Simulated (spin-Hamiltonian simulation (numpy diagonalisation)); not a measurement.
# Mn²⁺: resonance fields against angle

Each point is a computed resonance of Mn²⁺ at 9.4 GHz for one direction of the field in the zy plane; larger points absorb more strongly. Spin S = 5/2; g = 2.0019; D = 401 MHz; E = 59.1 MHz. Nuclei are left out.

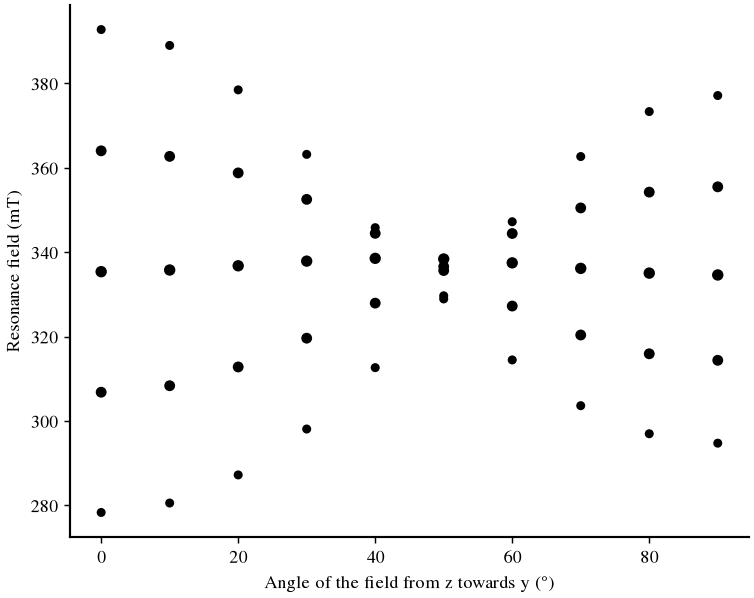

A spin of 5/2 has five allowed transitions in a strong field. With the field along z the lines run from 278.3 to 392.8 mT.
